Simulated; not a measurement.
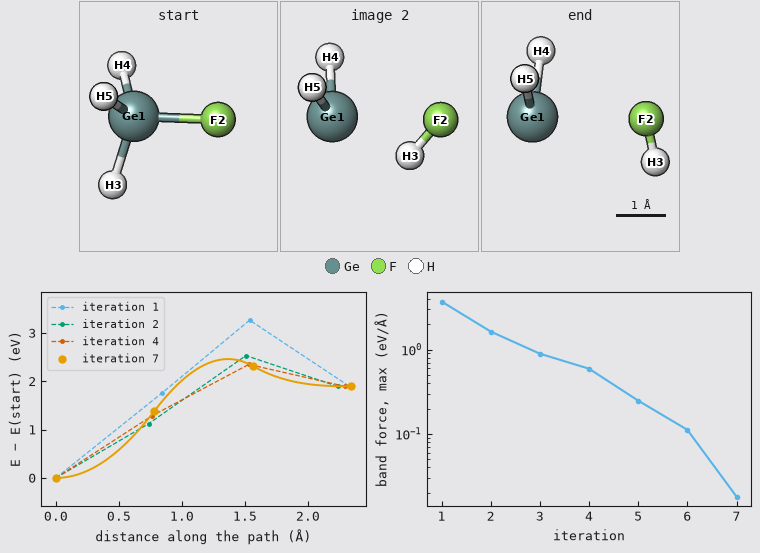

A nudged-elastic-band calculation for GeH$_{3}$F. Images are numbered from 0 (start) to 3 (end). The plot follows the band through its iterations. A ball-and-stick model, seen at a tilt.

Method: RKS B3LYP-D4/def2-SVP. Settings: 2 movable images; no climbing image; force threshold 0.05 eV/Å; iteration limit 60; starting path through a guess of the saddle point.

Question: How did the profile develop, and is the result final?

Answer: The run is converged, with reservations. The band converged in 7 iterations. The largest component of the band force went from 3.7 to 0.018 eV/Å. No image climbed, so unless symmetry puts the highest image on the saddle point, the true maximum along this path can be higher. So few images resolve the path coarsely. The first iteration put the highest image at 3.27 eV. The highest point, image 2, lies 2.32 eV above the start and 0.42 eV above the end; the end is at +1.89 eV relative to the start.

The run took 28 s on 1 thread of AMD EPYC 7R43 64-Core Processor (Zen 3) (shared host), peak memory 0.13 GiB.
